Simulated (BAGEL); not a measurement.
# C2H5AlS (SMILES C=C[S][AlH2]): HF/STO-3G (density fitting with qzvpp-jkfit)

What is the vertical ionisation energy of C2H5AlS at HF/STO-3G (density fitting with qzvpp-jkfit)? 

The calculation is run with BAGEL 1.2.2.

## Step 1: Starting point

C2H5AlS: 9 atoms, total charge 0, spin state singlet. As SMILES, `C=C[S][AlH2]`. The shape comes from GFN2-xTB, which is rough for such elements, and wasn't checked as a minimum. This is one conformer, not always the lowest.

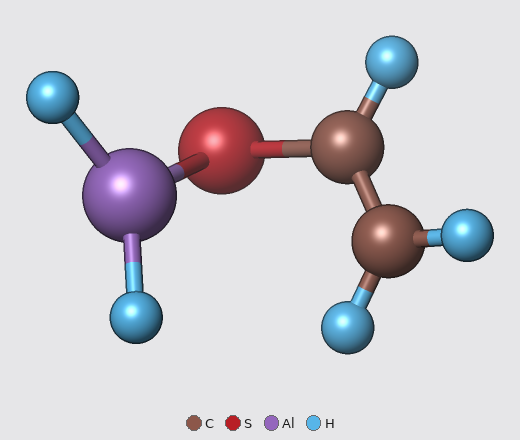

The structure, seen from a chosen angle (carbon brown, sulfur red, aluminium purple, hydrogen blue).

## Step 2: The energy at HF/STO-3G (density fitting with qzvpp-jkfit)

Contents of input.json:

```json
{ "bagel" : [

{
  "title" : "molecule",
  "basis" : "sto-3g",
  "df_basis" : "qzvpp-jkfit",
  "angstrom" : true,
  "geometry" : [
    { "atom" : "C", "xyz" : [      -0.516030,       1.132670,       0.559000 ] },
    { "atom" : "C", "xyz" : [       0.745170,       0.779020,       0.341030 ] },
    { "atom" : "S", "xyz" : [       1.437720,      -0.795770,       0.820380 ] },
    { "atom" : "Al", "xyz" : [      -0.031090,      -1.535760,      -0.636000 ] },
    { "atom" : "H", "xyz" : [      -0.871430,       2.115590,       0.295890 ] },
    { "atom" : "H", "xyz" : [      -1.211430,       0.473780,       1.059710 ] },
    { "atom" : "H", "xyz" : [       1.468660,       1.462100,      -0.080960 ] },
    { "atom" : "H", "xyz" : [      -1.540960,      -1.613220,      -0.371210 ] },
    { "atom" : "H", "xyz" : [       0.519400,      -2.018410,      -1.987840 ] }
  ]
},

{
  "title" : "hf"
},

{
  "title" : "print",
  "file" : "orbitals.molden",
  "orbitals" : true
}

]}
```

On the command line:

```
BAGEL_NUM_THREADS=1 BAGEL input.json > input.out
```

Standard output:

```text
* using 1 threads per process

  ===============================================================
  ===============================================================

  *** Geometry ***

  { "atom" : "C", "xyz" : [     -0.975155,      2.140436,      1.056357 ] },
  { "atom" : "C", "xyz" : [      1.408167,      1.472134,      0.644453 ] },
  { "atom" : "S", "xyz" : [      2.716897,     -1.503787,      1.550294 ] },
  { "atom" : "Al", "xyz" : [     -0.058752,     -2.902166,     -1.201866 ] },
  { "atom" : "H", "xyz" : [     -1.646764,      3.997886,      0.559151 ] },
  { "atom" : "H", "xyz" : [     -2.289271,      0.895314,      2.002562 ] },
  { "atom" : "H", "xyz" : [      2.775365,      2.762969,     -0.152992 ] },
  { "atom" : "H", "xyz" : [     -2.911992,     -3.048544,     -0.701485 ] },
  { "atom" : "H", "xyz" : [      0.981524,     -3.814242,     -3.756473 ] },

  Number of auxiliary basis functions:      496

  Since a DF basis is specified, we compute 2- and 3-index integrals:
    o Being stored without compression. Storage requirement is 0.004 GB

  Number of basis functions:       33
  Number of electrons      :       46

    * METHOD: MOLECULE                             0.15

  *** RHF ***

  === Nuclear Repulsion ===
   188.5558850690

      * DIIS with orbital gradients will be used.

  === RHF iteration (sto-3g) ===
      0       -709.81110598          0.01171362           0.02
      1       -709.87307288          0.00374846           0.02
      2       -709.87826179          0.00105546           0.02
      3       -709.87883282          0.00033900           0.02
      4       -709.87888317          0.00006847           0.02
      5       -709.87888761          0.00002077           0.02
      6       -709.87888801          0.00000247           0.02
      7       -709.87888801          0.00000067           0.02
      8       -709.87888801          0.00000019           0.02
      9       -709.87888801          0.00000005           0.02
     10       -709.87888801          0.00000002           0.02
     11       -709.87888801          0.00000001           0.02
    * SCF iteration converged.

    * Permanent dipole moment:
           (    0.330097,     0.113932,     0.315622) a.u.

    * METHOD: HF                                   0.30

    * METHOD: PRINT                                0.00

  ===============================================================
```

Run time: 0.62 s. Hardware: 1 thread of Arm Neoverse V2, shared host; peak memory 0.081 GiB.

## Step 3: The doublet cation, same level

Contents of input.json:

```json
{ "bagel": [

{
  "title": "molecule",
  "basis": "sto-3g",
  "df_basis": "qzvpp-jkfit",
  "angstrom": true,
  "geometry": [
    { "atom": "C", "xyz": [   -0.516030,    1.132670,    0.559000 ] },
    { "atom": "C", "xyz": [    0.745170,    0.779020,    0.341030 ] },
    { "atom": "S", "xyz": [    1.437720,   -0.795770,    0.820380 ] },
    { "atom": "Al", "xyz": [   -0.031090,   -1.535760,   -0.636000 ] },
    { "atom": "H", "xyz": [   -0.871430,    2.115590,    0.295890 ] },
    { "atom": "H", "xyz": [   -1.211430,    0.473780,    1.059710 ] },
    { "atom": "H", "xyz": [    1.468660,    1.462100,   -0.080960 ] },
    { "atom": "H", "xyz": [   -1.540960,   -1.613220,   -0.371210 ] },
    { "atom": "H", "xyz": [    0.519400,   -2.018410,   -1.987840 ] }
  ]
},
{ "title": "uhf", "charge": 1, "nopen": 1 },
{ "title": "print", "file": "orbitals.molden", "orbitals": true }

]}
```

On the command line:

```
BAGEL_NUM_THREADS=1 BAGEL input.json > input.out
```

Standard output:

```text
* using 1 threads per process

  ===============================================================
  ===============================================================

  *** Geometry ***

  { "atom" : "C", "xyz" : [     -0.975155,      2.140436,      1.056357 ] },
  { "atom" : "C", "xyz" : [      1.408167,      1.472134,      0.644453 ] },
  { "atom" : "S", "xyz" : [      2.716897,     -1.503787,      1.550294 ] },
  { "atom" : "Al", "xyz" : [     -0.058752,     -2.902166,     -1.201866 ] },
  { "atom" : "H", "xyz" : [     -1.646764,      3.997886,      0.559151 ] },
  { "atom" : "H", "xyz" : [     -2.289271,      0.895314,      2.002562 ] },
  { "atom" : "H", "xyz" : [      2.775365,      2.762969,     -0.152992 ] },
  { "atom" : "H", "xyz" : [     -2.911992,     -3.048544,     -0.701485 ] },
  { "atom" : "H", "xyz" : [      0.981524,     -3.814242,     -3.756473 ] },

  Number of auxiliary basis functions:      496

  Since a DF basis is specified, we compute 2- and 3-index integrals:
    o Being stored without compression. Storage requirement is 0.004 GB

  Number of basis functions:       33
  Number of electrons      :       46

    * METHOD: MOLECULE                             0.16

  *** Open-shell HF ***

  === Nuclear Repulsion ===
   188.5558850690

      * DIIS with orbital gradients will be used.

  === UHF iteration (sto-3g) ===
      0       -709.58052965          0.02818974           0.04
      1       -709.66879106          0.01324527           0.04
      2       -709.68916559          0.00550628           0.04
      3       -709.69629810          0.00285787           0.04
      4       -709.70260422          0.00170597           0.04
      5       -709.70603955          0.00097086           0.04
      6       -709.70726366          0.00075864           0.04
      7       -709.70840373          0.00055248           0.04
      8       -709.70987384          0.00011615           0.04
      9       -709.70991679          0.00005172           0.04
     10       -709.70994432          0.00003032           0.04
     11       -709.70995827          0.00002283           0.04
     12       -709.70996840          0.00001858           0.04
     13       -709.70997809          0.00001046           0.04
     14       -709.70998139          0.00000562           0.04
     15       -709.70998213          0.00000217           0.04
     16       -709.70998223          0.00000098           0.04
     17       -709.70998224          0.00000043           0.04
     18       -709.70998224          0.00000020           0.04
     19       -709.70998224          0.00000013           0.04
     20       -709.70998224          0.00000007           0.04
     21       -709.70998224          0.00000003           0.04
     22       -709.70998224          0.00000002           0.04
     23       -709.70998224          0.00000001           0.04
     24       -709.70998224          0.00000001           0.04
    * SCF iteration converged.

    * S^2 (UHF) is 0.9998

    * Permanent dipole moment:
           (   -0.062689,     0.192517,    -0.038091) a.u.

    * METHOD: UHF                                  1.06

    * METHOD: PRINT                                0.00

  ===============================================================
```

Run time: 1.4 s. Hardware: 1 thread of Arm Neoverse V2, shared host; peak memory 0.081 GiB.

## Step 4: What came out

At HF/STO-3G (density fitting with qzvpp-jkfit):

| quantity | value |
| --- | --- |
| singlet C2H5AlS: total energy | -709.87889 Eh |
| singlet C2H5AlS: dipole moment | 1.20 D |
| singlet C2H5AlS: HOMO energy | -6.08 eV |
| singlet C2H5AlS: LUMO energy | 7.97 eV |
| singlet C2H5AlS: HOMO–LUMO gap | 14.05 eV |
| doublet cation: total energy | -709.70998 Eh |
| doublet cation: ⟨S²⟩ | 1.000 |
| vertical ionisation energy (to the doublet cation) | 4.596 eV |

What this shows: Removing an electron at fixed nuclei costs 4.60 eV (443 kJ/mol). −ε(HOMO) before ionisation, 6.08 eV, is 1.48 eV above this ionisation energy. In a minimal basis such a difference can be off by several eV, whatever the method. ⟨S²⟩ (doublet cation) is 1.00 where a pure doublet has 0.75: the reference is spin-contaminated.
